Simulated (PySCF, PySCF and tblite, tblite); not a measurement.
# C4H6F2: telling isomers apart by computed NMR

Aim: see whether computed shieldings tell isomers of C4H6F2 apart.

Programs: PySCF 2.14.0 with density-fitted response routines of our own, and tblite 0.8.0. All values are computed, except where a source is named. Atoms count from 0 throughout.

### Step 1. The starting structure

12 atoms, charge 0, multiplicity 1; geometry from: MMFF94s geometry. This is the first candidate.

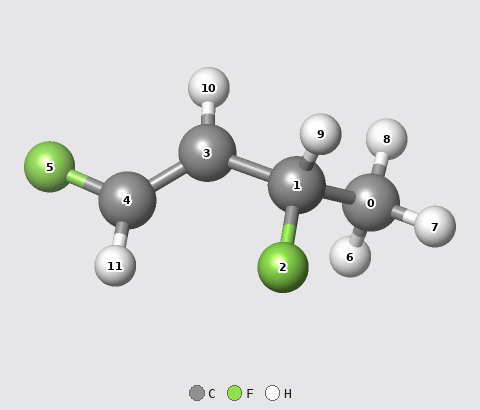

The starting geometry (carbon grey, fluorine green, hydrogen white), atoms numbered.

### Step 2. GFN2-xTB relaxation, isomer A, conformer 1

What the job is given:

```
{"job": {"xc": "GFN2-xTB", "basis": "xTB", "kind": "relax"}, "charge": 0, "multiplicity": 1}
C     -1.524600     0.233500     0.525300
C     -0.499400    -0.492500    -0.314200
F     -0.181600    -1.664300     0.342000
C      0.732400     0.339000    -0.525800
C      1.948400    -0.015800    -0.087200
F      3.012100     0.771000    -0.325100
H     -1.143100     0.473200     1.519400
H     -2.408500    -0.392500     0.673400
H     -1.844000     1.165400     0.048300
H     -0.923900    -0.769300    -1.271800
H      0.615300     1.263000    -1.061300
H      2.218000    -0.911400     0.451000
```

On the command line:

```console
OMP_NUM_THREADS=1 python ens_run.py task.json out
```

The driver reads the study from task.json and runs its stages one after another.

What it wrote:

```text
step      E/eV     max force
  0    -573.04743    1.425
  1    -573.06731    1.265
  2    -573.07949    0.123
  3    -573.08095    0.105
  4    -573.08275    0.070
  5    -573.08312    0.053
  6    -573.08347    0.045
  7    -573.08376    0.048
  8    -573.08411    0.050
  9    -573.08433    0.035
 10    -573.08433    0.035
 11    -573.08442    0.031
 12    -573.08461    0.026
 13    -573.08469    0.031
 14    -573.08477    0.025
 15    -573.08481    0.023
 16    -573.08488    0.025
 17    -573.08498    0.030
 18    -573.08509    0.030
 19    -573.08517    0.025
 20    -573.08523    0.026
 21    -573.08528    0.021
 22    -573.08531    0.013
 23    -573.08533    0.012
 24    -573.08535    0.012
 25    -573.08537    0.014
 26    -573.08540    0.016
 27    -573.08543    0.016
 28    -573.08546    0.011
 29    -573.08548    0.013
 30    -573.08551    0.015
 31    -573.08553    0.014
 32    -573.08555    0.012
 33    -573.08556    0.011
 34    -573.08558    0.014
 35    -573.08560    0.017
 36    -573.08563    0.013
 37    -573.08566    0.013
 38    -573.08568    0.015
 39    -573.08571    0.017
 40    -573.08574    0.017
 41    -573.08576    0.011
 42    -573.08578    0.008
 43    -573.08578    0.007
 44    -573.08579    0.006
 45    -573.08579    0.007
 46    -573.08580    0.009
 47    -573.08582    0.010
 48    -573.08583    0.009
 49    -573.08584    0.009
 50    -573.08584    0.009
 51    -573.08585    0.009
 52    -573.08586    0.007
 53    -573.08587    0.006
 54    -573.08587    0.004
 55    -573.08588    0.005
 56    -573.08588    0.005
 57    -573.08588    0.004
 58    -573.08588    0.002
```

The energy fell by 0.038 eV, and the atoms moved 0.04 Å (root mean square).

GFN2-xTB relaxation, isomer A, conformer 2:

What the job is given:

```
{"job": {"xc": "GFN2-xTB", "basis": "xTB", "kind": "relax"}, "charge": 0, "multiplicity": 1}
C     -1.571000    -0.102300     0.584000
C     -0.426300    -0.185000    -0.403900
F     -0.595200    -1.307100    -1.153700
C      0.892300    -0.279600     0.302800
C      1.862100     0.621100     0.227700
F      3.021500     0.467900     0.875000
H     -2.527700    -0.053900     0.036200
H     -1.496300     0.793900     1.223700
H     -1.616600    -0.989200     1.228300
H     -0.449500     0.669600    -1.067200
H      1.057700    -1.173700     0.916400
H      1.850300     1.537700    -0.347900
```

What it wrote:

```text
step      E/eV     max force
  0    -573.00091    1.064
  1    -573.03903    0.346
  2    -573.04186    0.384
  3    -573.04351    0.099
  4    -573.04421    0.093
  5    -573.04518    0.106
  6    -573.04545    0.053
  7    -573.04579    0.068
  8    -573.04622    0.103
  9    -573.04675    0.103
 10    -573.04712    0.064
 11    -573.04731    0.037
 12    -573.04731    0.037
 13    -573.04739    0.032
 14    -573.04764    0.040
 15    -573.04769    0.033
 16    -573.04776    0.034
 17    -573.04786    0.013
 18    -573.04788    0.015
 19    -573.04794    0.016
 20    -573.04798    0.016
 21    -573.04803    0.019
 22    -573.04807    0.017
 23    -573.04810    0.012
 24    -573.04812    0.009
 25    -573.04813    0.009
 26    -573.04813    0.008
 27    -573.04814    0.009
 28    -573.04815    0.007
 29    -573.04815    0.004
```

Relaxing gained 0.047 eV and moved the atoms by 0.03 Å on average (rms).

GFN2-xTB relaxation, isomer A, conformer 3:

What the job is given:

```
{"job": {"xc": "GFN2-xTB", "basis": "xTB", "kind": "relax"}, "charge": 0, "multiplicity": 1}
C      1.377300     0.408600     0.275100
C      0.372000    -0.727700     0.416400
F      0.918100    -1.822800    -0.200500
C     -1.003600    -0.486300    -0.117200
C     -1.478400     0.624900    -0.647200
F     -2.751400     0.698000    -1.098400
H      2.342800     0.118700     0.677500
H      1.041200     1.314800     0.808400
H      1.533600     0.654700    -0.778100
H      0.291000    -0.994400     1.491300
H     -1.677100    -1.348100    -0.043400
H     -0.964200     1.558900    -0.809900
```

What it wrote:

```text
step      E/eV     max force
  0    -572.96942    0.899
  1    -572.99309    0.251
  2    -572.99632    0.185
  3    -572.99907    0.172
  4    -573.00108    0.153
  5    -573.00261    0.089
  6    -573.00320    0.074
  7    -573.00394    0.075
  8    -573.00455    0.066
  9    -573.00503    0.067
 10    -573.00547    0.064
 11    -573.00607    0.085
 12    -573.00688    0.094
 13    -573.00775    0.081
 14    -573.00843    0.076
 15    -573.00893    0.067
 16    -573.00936    0.061
 17    -573.00971    0.058
 18    -573.00995    0.034
 19    -573.00995    0.034
 20    -573.01004    0.028
 21    -573.01021    0.023
 22    -573.01025    0.028
 23    -573.01033    0.028
 24    -573.01040    0.019
 25    -573.01043    0.016
 26    -573.01048    0.018
 27    -573.01053    0.018
 28    -573.01057    0.016
 29    -573.01062    0.017
 30    -573.01067    0.022
 31    -573.01073    0.031
 32    -573.01083    0.036
 33    -573.01097    0.034
 34    -573.01110    0.032
 35    -573.01122    0.027
 36    -573.01136    0.032
 37    -573.01154    0.049
 38    -573.01177    0.056
 39    -573.01199    0.046
 40    -573.01214    0.026
 41    -573.01223    0.023
 42    -573.01232    0.027
 43    -573.01241    0.030
 44    -573.01250    0.028
 45    -573.01257    0.023
 46    -573.01263    0.020
 47    -573.01270    0.020
 48    -573.01276    0.018
 49    -573.01280    0.017
 50    -573.01284    0.016
 51    -573.01289    0.017
 52    -573.01294    0.018
 53    -573.01300    0.019
 54    -573.01306    0.020
 55    -573.01311    0.020
 56    -573.01315    0.017
 57    -573.01319    0.014
 58    -573.01321    0.014
 59    -573.01323    0.012
 60    -573.01326    0.014
 61    -573.01331    0.022
 62    -573.01337    0.022
 63    -573.01344    0.023
 64    -573.01349    0.020
 65    -573.01353    0.019
 66    -573.01357    0.018
 67    -573.01362    0.013
 68    -573.01365    0.011
 69    -573.01367    0.010
 70    -573.01369    0.010
 71    -573.01370    0.009
 72    -573.01372    0.012
 73    -573.01374    0.012
 74    -573.01376    0.008
 75    -573.01377    0.006
 76    -573.01377    0.005
 77    -573.01378    0.006
 78    -573.01379    0.006
 79    -573.01379    0.004
 80    -573.01379    0.005
 81    -573.01380    0.006
 82    -573.01380    0.006
 83    -573.01380    0.005
 84    -573.01381    0.004
 85    -573.01381    0.004
```

The energy fell by 0.044 eV, and the atoms moved 0.13 Å (root mean square).

### Step 3. Shieldings, isomer A, conformer 1: PBE0/pcSseg-1

What the job is given:

```
{"job": {"xc": "PBE0", "basis": "pcSseg-1", "kind": "nmr", "pop": true}, "charge": 0, "multiplicity": 1}
C     -1.521336     0.241839     0.540194
C     -0.494702    -0.488607    -0.319606
F     -0.168227    -1.682797     0.295535
C      0.737209     0.334567    -0.533627
C      1.927321    -0.006186    -0.079382
F      3.003288     0.767582    -0.281952
H     -1.079668     0.502054     1.498933
H     -2.380752    -0.401228     0.712106
H     -1.847007     1.147579     0.037799
H     -0.934493    -0.766379    -1.288761
H      0.597456     1.254130    -1.080714
H      2.162108    -0.903238     0.473448
```

What it wrote:

```text
coarse grid: 10240 points
cycle   1  E = -355.1616895078  dE =  6.634e-01  |g| = 6.187e-01  |ddm| = 2.906e+00
cycle   2  E = -355.1231357146  dE =  3.855e-02  |g| = 8.215e-01  |ddm| = 9.612e-01
cycle   3  E = -355.2276489011  dE = -1.045e-01  |g| = 6.782e-02  |ddm| = 5.739e-01
cycle   4  E = -355.2284007652  dE = -7.519e-04  |g| = 2.800e-02  |ddm| = 5.924e-02
cycle   5  E = -355.2285595765  dE = -1.588e-04  |g| = 8.942e-03  |ddm| = 2.647e-02
cycle   6  E = -355.2285759363  dE = -1.636e-05  |g| = 3.418e-03  |ddm| = 9.134e-03
cycle   7  E = -355.2285786075  dE = -2.671e-06  |g| = 5.912e-04  |ddm| = 2.868e-03
final grid: 100272 points
cycle   8  E = -355.2780429075  dE = -3.731e-05  |g| = 7.605e-03  |ddm| = 2.236e-02
cycle   9  E = -355.2780353919  dE =  7.516e-06  |g| = 1.028e-02  |ddm| = 1.226e-02
cycle  10  E = -355.2780557064  dE = -2.031e-05  |g| = 1.329e-03  |ddm| = 7.086e-03
cycle  11  E = -355.2780560171  dE = -3.107e-07  |g| = 2.807e-04  |ddm| = 1.182e-03
cycle  12  E = -355.2780560310  dE = -1.385e-08  |g| = 1.353e-04  |ddm| = 2.855e-04
cycle  13  E = -355.2780560353  dE = -4.273e-09  |g| = 2.120e-05  |ddm| = 1.075e-04
cycle  14  E = -355.2780560354  dE = -9.527e-11  |g| = 6.450e-06  |ddm| = 2.069e-05
converged SCF energy = -355.2780560354

GIAO shielding tensors (ppm)
atom      isotropic    diamagn.    paramagn.     s11        s22        s33       span
  0 C      161.131     249.403     -88.273    146.150    152.816    184.426     38.277
  1 C       96.761     239.932    -143.172     62.959     80.978    146.346     83.387
  2 F      389.947     474.894     -84.947    369.208    382.989    417.644     48.436
  3 C       67.424     260.314    -192.890    -30.149     89.805    142.615    172.765
  4 C       27.098     250.363    -223.265    -66.227     65.378     82.145    148.372
  5 F      300.650     469.786    -169.136    196.612    285.715    419.623    223.011
  6 H       30.303      30.203       0.100     27.219     29.079     34.610      7.391
  7 H       29.929      28.939       0.989     26.210     27.543     36.033      9.824
  8 H       30.575      29.884       0.690     26.900     28.484     36.339      9.438
  9 H       26.206      29.040      -2.834     23.822     25.056     29.740      5.918
 10 H       26.228      31.564      -5.337     24.330     25.691     28.662      4.331
 11 H       24.582      30.250      -5.668     21.452     23.150     29.144      7.692
```

It took 10 s on 1 thread of Arm Neoverse V1, shared host.

Key values: HOMO -7.51 eV, LUMO 0.32 eV; dipole 1.87 D.

### Step 4. Shieldings, isomer A, conformer 2: PBE0/pcSseg-1

What the job is given:

```
{"job": {"xc": "PBE0", "basis": "pcSseg-1", "kind": "nmr", "pop": false}, "charge": 0, "multiplicity": 1}
C     -1.579923    -0.098453     0.593866
C     -0.418124    -0.178499    -0.388285
F     -0.594847    -1.296924    -1.189395
C      0.896026    -0.297889     0.317763
C      1.849481     0.607603     0.221831
F      3.005733     0.490593     0.886746
H     -2.520168    -0.053270     0.050394
H     -1.477597     0.790414     1.209271
H     -1.587386    -0.978360     1.232276
H     -0.419228     0.679457    -1.072467
H      1.038522    -1.182698     0.920317
H      1.808710     1.517341    -0.360994
```

What it wrote:

```text
coarse grid: 10240 points
cycle   1  E = -355.1558377350  dE =  6.651e-01  |g| = 6.341e-01  |ddm| = 2.898e+00
cycle   2  E = -355.1031818017  dE =  5.266e-02  |g| = 8.743e-01  |ddm| = 9.853e-01
cycle   3  E = -355.2263451719  dE = -1.232e-01  |g| = 7.335e-02  |ddm| = 6.035e-01
cycle   4  E = -355.2273492261  dE = -1.004e-03  |g| = 2.758e-02  |ddm| = 7.025e-02
cycle   5  E = -355.2275146381  dE = -1.654e-04  |g| = 6.331e-03  |ddm| = 2.421e-02
cycle   6  E = -355.2275210535  dE = -6.415e-06  |g| = 3.372e-03  |ddm| = 7.069e-03
cycle   7  E = -355.2275235843  dE = -2.531e-06  |g| = 5.857e-04  |ddm| = 2.819e-03
final grid: 100272 points
cycle   8  E = -355.2774302014  dE = -3.700e-05  |g| = 8.009e-03  |ddm| = 2.406e-02
cycle   9  E = -355.2774196418  dE =  1.056e-05  |g| = 1.131e-02  |ddm| = 1.358e-02
cycle  10  E = -355.2774441630  dE = -2.452e-05  |g| = 1.366e-03  |ddm| = 7.977e-03
cycle  11  E = -355.2774445111  dE = -3.481e-07  |g| = 2.720e-04  |ddm| = 1.167e-03
cycle  12  E = -355.2774445238  dE = -1.274e-08  |g| = 1.457e-04  |ddm| = 2.904e-04
cycle  13  E = -355.2774445285  dE = -4.709e-09  |g| = 1.961e-05  |ddm| = 1.175e-04
cycle  14  E = -355.2774445286  dE = -7.731e-11  |g| = 6.925e-06  |ddm| = 2.062e-05
converged SCF energy = -355.2774445286

GIAO shielding tensors (ppm)
atom      isotropic    diamagn.    paramagn.     s11        s22        s33       span
  0 C      160.847     249.217     -88.370    139.473    158.636    184.431     44.959
  1 C       97.878     241.432    -143.553     62.690     80.496    150.448     87.757
  2 F      367.926     473.600    -105.674    346.619    373.234    383.924     37.305
  3 C       65.528     257.648    -192.121    -32.597     87.301    141.879    174.476
  4 C       25.866     251.601    -225.734    -67.956     67.566     77.989    145.945
  5 F      292.297     469.682    -177.385    199.720    286.025    391.147    191.426
  6 H       29.910      28.989       0.921     26.256     27.422     36.051      9.795
  7 H       30.776      29.967       0.808     26.994     28.946     36.388      9.394
  8 H       30.092      29.819       0.273     27.064     28.627     34.585      7.521
  9 H       26.676      30.872      -4.196     24.855     25.899     29.274      4.418
 10 H       25.824      31.044      -5.219     23.771     24.888     28.815      5.044
 11 H       24.737      30.372      -5.635     22.223     23.747     28.241      6.017
```

Wall time 8.7 s (1 thread of Arm Neoverse V1, shared host).

This run: HOMO -7.81 eV, LUMO 0.05 eV; dipole 2.04 D.

### Step 5. Shieldings, isomer A, conformer 3: PBE0/pcSseg-1

What the job is given:

```
{"job": {"xc": "PBE0", "basis": "pcSseg-1", "kind": "nmr", "pop": false}, "charge": 0, "multiplicity": 1}
C      1.363797     0.412877     0.221344
C      0.365228    -0.707789     0.460200
F      0.893994    -1.887671    -0.044094
C     -0.984139    -0.511213    -0.160997
C     -1.464835     0.636602    -0.596247
F     -2.695858     0.718677    -1.121714
H      2.336546     0.112066     0.602852
H      1.045682     1.312250     0.739031
H      1.454270     0.615058    -0.842659
H      0.245651    -0.893545     1.539311
H     -1.580925    -1.408083    -0.249049
H     -0.978213     1.600086    -0.574006
```

What it wrote:

```text
coarse grid: 10240 points
cycle   1  E = -355.1565730725  dE =  6.671e-01  |g| = 6.323e-01  |ddm| = 2.926e+00
cycle   2  E = -355.1074346558  dE =  4.914e-02  |g| = 8.664e-01  |ddm| = 1.038e+00
cycle   3  E = -355.2262500253  dE = -1.188e-01  |g| = 7.383e-02  |ddm| = 6.375e-01
cycle   4  E = -355.2272280581  dE = -9.780e-04  |g| = 2.818e-02  |ddm| = 6.974e-02
cycle   5  E = -355.2274047372  dE = -1.767e-04  |g| = 4.096e-03  |ddm| = 2.499e-02
cycle   6  E = -355.2274080087  dE = -3.272e-06  |g| = 1.429e-03  |ddm| = 3.698e-03
final grid: 100272 points
cycle   7  E = -355.2755829823  dE = -3.708e-05  |g| = 7.323e-03  |ddm| = 2.578e-02
cycle   8  E = -355.2755769817  dE =  6.001e-06  |g| = 9.534e-03  |ddm| = 1.172e-02
cycle   9  E = -355.2755950823  dE = -1.810e-05  |g| = 1.122e-03  |ddm| = 6.558e-03
cycle  10  E = -355.2755952778  dE = -1.955e-07  |g| = 2.118e-04  |ddm| = 9.503e-04
cycle  11  E = -355.2755952841  dE = -6.348e-09  |g| = 8.402e-05  |ddm| = 1.881e-04
cycle  12  E = -355.2755952856  dE = -1.533e-09  |g| = 3.303e-05  |ddm| = 9.163e-05
cycle  13  E = -355.2755952859  dE = -2.512e-10  |g| = 6.025e-06  |ddm| = 2.842e-05
converged SCF energy = -355.2755952859

GIAO shielding tensors (ppm)
atom      isotropic    diamagn.    paramagn.     s11        s22        s33       span
  0 C      166.478     249.600     -83.122    155.651    158.319    185.464     29.813
  1 C       99.200     242.522    -143.323     63.421     82.239    151.940     88.519
  2 F      369.996     473.930    -103.934    321.144    384.043    404.800     83.656
  3 C       63.886     256.864    -192.979    -31.591     81.646    141.602    173.193
  4 C       27.223     252.528    -225.306    -63.948     65.831     79.784    143.732
  5 F      296.694     470.043    -173.349    197.381    288.813    403.889    206.507
  6 H       29.905      28.671       1.234     26.071     27.671     35.974      9.903
  7 H       30.553      30.769      -0.216     26.538     28.912     36.209      9.671
  8 H       30.331      30.600      -0.269     27.122     28.827     35.044      7.922
  9 H       26.211      29.384      -3.173     23.436     25.519     29.677      6.241
 10 H       25.477      30.226      -4.749     23.041     25.203     28.188      5.147
 11 H       24.920      31.151      -6.231     21.768     23.554     29.438      7.671
```

Wall time 8.6 s (1 thread of Arm Neoverse V1, shared host).

In short: HOMO -7.75 eV, LUMO 0.04 eV; dipole 2.16 D.

(Part 1 of 4 ends here.)
